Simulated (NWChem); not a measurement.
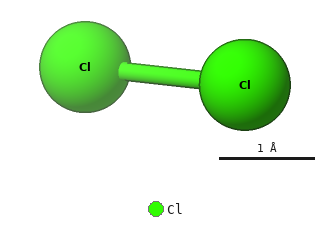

Fig. 1: The structure as given in the input (ball-and-stick view, seen at an oblique angle).

**Run report: Cl2 (charge −1), single-point calculation**

- system: Cl2, charge −1, multiplicity 2
- method: HF/STO-3G, UHF (NWChem 7.3.0)

The geometry is that of the parent species in another charge or spin state. The geometry comes from this level: PBE0-D4/def2-TZVP.

## The input
```
start input
title "Cl2"
memory stack 880 mb heap 220 mb global 1100 mb
charge -1

geometry noautosym nocenter noautoz
   Cl     0.845690    -0.281600     0.433600
   Cl    -0.845690     0.281600    -0.433600
end

basis "ao basis" spherical bse
   Cl library STO-3G
end

scf
   doublet
   uhf
   thresh 1e-08
   maxiter 80
   noprint "final vectors analysis"
end

task scf
```

Command:
```bash
nwchem input.nw > input.out
```

## Output
```
Northwest Computational Chemistry Package (NWChem) 7.3.0
             --------------------------------------------------------

           Job information
           ---------------

    nwchem branch   = 7.3.0
    use scalapack   = T
    input           = input.nw
    prefix          = input.
    data base       = ./input.db
    status          = startup
    nproc           =        1

           Memory information
           ------------------

    heap     =     28835838 doubles =      220.0 Mbytes
    stack    =    115343355 doubles =      880.0 Mbytes
    global   =    144179200 doubles =     1100.0 Mbytes (distinct from heap & stack)
    total    =    288358393 doubles =     2200.0 Mbytes
    verify   = yes
    hardfail = no

           Directory information
           ---------------------

  0 permanent = .
  0 scratch   = .

                                NWChem Input Module
                                -------------------

                                        Cl2
                                        ---

 Scaling coordinates for geometry "geometry" by  1.889725989
 (inverse scale =  0.529177249)

                             Geometry "geometry" -> ""
                             -------------------------

 Output coordinates in angstroms (scale by  1.889725989 to convert to a.u.)

  No.       Tag          Charge          X              Y              Z
 ---- ---------------- ---------- -------------- -------------- --------------
    1 Cl                  17.0000     0.84569000    -0.28160000     0.43360000
    2 Cl                  17.0000    -0.84569000     0.28160000    -0.43360000

      Atomic Mass
      -----------

      Cl                34.968850

 Effective nuclear repulsion energy (a.u.)      77.1441381643

            Nuclear Dipole moment (a.u.)
            ----------------------------
        X                 Y               Z
 ---------------- ---------------- ----------------
     0.0000000000     0.0000000000     0.0000000000

            XYZ format geometry
            -------------------
     2
 geometry
 Cl                    0.84569000    -0.28160000     0.43360000
 Cl                   -0.84569000     0.28160000    -0.43360000

 ==============================================================================
                                internuclear distances
 ------------------------------------------------------------------------------
       center one      |      center two      | atomic units |  angstroms
 ------------------------------------------------------------------------------
    2 Cl               |   1 Cl               |     3.74623  |     1.98242
 ------------------------------------------------------------------------------
                         number of included internuclear distances:          1
 ==============================================================================

                      Basis "ao basis" -> "" (spherical)
                      -----
  [basis functions not shown]

 Summary of "ao basis" -> "" (spherical)
 ------------------------------------------------------------------------------
       Tag                 Description            Shells   Functions and Types
 ---------------- ------------------------------  ------  ---------------------
 Cl                          STO-3G                  5        9   3s2p

                                 NWChem SCF Module
                                 -----------------

                                        Cl2

  ao basis        = "ao basis"
  functions       =    18
  atoms           =     2
  alpha electrons =    18
  beta  electrons =    17
  charge          =  -1.00
  wavefunction    = UHF
  input vectors   = atomic
  output vectors  = ./input.movecs
  use symmetry    = F
  symmetry adapt  = F

 Summary of "ao basis" -> "ao basis" (spherical)
 ------------------------------------------------------------------------------
       Tag                 Description            Shells   Functions and Types
 ---------------- ------------------------------  ------  ---------------------
 Cl                          STO-3G                  5        9   3s2p

 Forming initial guess at       0.0s

      Superposition of Atomic Density Guess
      -------------------------------------

 Sum of atomic energies:        -909.10311015

 Renormalizing density from      34.00 to     35

      Non-variational initial energy
      ------------------------------

 Total energy =    -925.178235
 1-e energy   =   -1454.675652
 2-e energy   =     452.353280
 HOMO         =       0.484397

 Starting SCF solution at       0.0s

 ----------------------------------------------
         Quadratically convergent UHF

 Convergence threshold     :          1.000E-08
 Maximum no. of iterations :           80
 Integral*density screening:          1.000E-10
 ----------------------------------------------

              iter       energy          gnorm     gmax       time
             ----- ------------------- --------- --------- --------
                 1     -908.9736922813  1.34D-01  9.50D-02      0.0
                 2     -908.9765349179  2.85D-02  2.78D-02      0.1
                 3     -908.9767575911  8.30D-03  8.29D-03      0.1
                 4     -908.9767772199  2.47D-03  2.47D-03      0.1
                 5     -908.9767789609  7.36D-04  7.35D-04      0.1
                 6     -908.9767791153  2.19D-04  2.19D-04      0.1
                 7     -908.9767791290  6.53D-05  6.52D-05      0.1
                 8     -908.9767791302  1.95D-05  1.94D-05      0.1
                 9     -908.9767791303  5.80D-06  5.79D-06      0.1
                10     -908.9767791304  1.73D-06  1.72D-06      0.1
                11     -908.9767791304  5.14D-07  5.13D-07      0.1
                12     -908.9767791304  1.53D-07  1.53D-07      0.1
                13     -908.9767791304  4.56D-08  4.55D-08      0.1
                14     -908.9767791304  1.36D-08  1.36D-08      0.2
                15     -908.9767791304  4.05D-09  4.04D-09      0.2

       Final UHF  results
       ------------------

         Total SCF energy =   -908.976779130360
      One electron energy =  -1427.136889914639
      Two electron energy =    441.015972620001
 Nuclear repulsion energy =     77.144138164278

                       Sz =      0.5000
                 Sz(Sz+1) =      0.7500
                      S^2 =      0.7500

        Time for solution =      0.1s

          Final alpha eigenvalues
          -----------------------

              1
    1 -103.2499
    2 -103.2499
    3   -9.9626
    4   -9.9603
    5   -7.4155
    6   -7.4133
    7   -7.3978
    8   -7.3978
    9   -7.3968
   10   -7.3968
   11   -0.7812
   12   -0.6014
   13   -0.2449
   14   -0.1512
   15   -0.1512
   16   -0.0330
   17   -0.0330
   18    0.1328

          Final beta eigenvalues
          ----------------------

              1
    1 -103.2439
    2 -103.2439
    3   -9.9538
    4   -9.9516
    5   -7.3943
    6   -7.3943
    7   -7.3933
    8   -7.3933
    9   -7.3874
   10   -7.3850
   11   -0.7252
   12   -0.5397
   13   -0.1306
   14   -0.1306
   15   -0.1168
   16   -0.0088
   17   -0.0088
   18    0.5959

 center of mass
 --------------
 x =   0.00000000 y =   0.00000000 z =   0.00000000

 moments of inertia (a.u.)
 ------------------
          66.760594291397          59.477521557716         -91.581865580347
          59.477521557716         225.576162445203          30.495161758358
         -91.581865580347          30.495161758358         198.425519958020

  Mulliken analysis of the total density
  --------------------------------------

    Atom       Charge   Shell Charges
 -----------   ------   -------------------------------------------------------
    1 Cl  17    17.50   2.00  2.00  5.99  1.98  5.53
    2 Cl  17    17.50   2.00  2.00  5.99  1.98  5.53

  Mulliken analysis of the alpha density
  --------------------------------------

    Atom       Charge   Shell Charges
 -----------   ------   -------------------------------------------------------
    1 Cl  17     9.00   1.00  1.00  3.00  1.00  3.00
    2 Cl  17     9.00   1.00  1.00  3.00  1.00  3.00

   Mulliken analysis of the beta density
   -------------------------------------

    Atom       Charge   Shell Charges
 -----------   ------   -------------------------------------------------------
    1 Cl  17     8.50   1.00  1.00  2.99  0.98  2.53
    2 Cl  17     8.50   1.00  1.00  2.99  0.98  2.53

   Mulliken analysis of the spin density
   -------------------------------------

    Atom       Charge   Shell Charges
 -----------   ------   -------------------------------------------------------
    1 Cl  17     0.50   0.00  0.00  0.01  0.02  0.47
    2 Cl  17     0.50   0.00  0.00  0.01  0.02  0.47

       Multipole analysis of the density wrt the origin
       ------------------------------------------------

     L   x y z        total         alpha         beta         nuclear
     -   - - -        -----         -----         ----         -------
     0   0 0 0     -1.000000    -18.000000    -17.000000     34.000000

     1   1 0 0     -0.000000      0.000000     -0.000000      0.000000
     1   0 1 0      0.000000     -0.000000      0.000000      0.000000
     1   0 0 1     -0.000000     -0.000000     -0.000000      0.000000

     2   2 0 0    -21.122577    -55.807715    -52.150696     86.835834
     2   1 1 0      1.049019     15.486190     14.477644    -28.914816
     2   1 0 1     -1.615250    -23.845213    -22.292282     44.522245
     2   0 2 0    -18.321511    -14.456830    -13.492809      9.628129
     2   0 1 1      0.537850      7.940040      7.422941    -14.825130
     2   0 0 2    -18.800373    -21.526056    -20.101648     22.827331

 Task  times  cpu:        0.1s     wall:        0.1s
 Total times  cpu:        0.2s     wall:        0.2s
```

## Key numbers

- outcome: converged
- total energy: −908.976779 hartree
- basis functions: 18
- ⟨S²⟩: 0.750
- SCF solution under orbital rotations: stable
- hardware: 1 thread of Intel Xeon (Granite Rapids), 32 GiB of memory available, shared host
- wall time: 0.72 s
- peak memory: 0.097 GiB
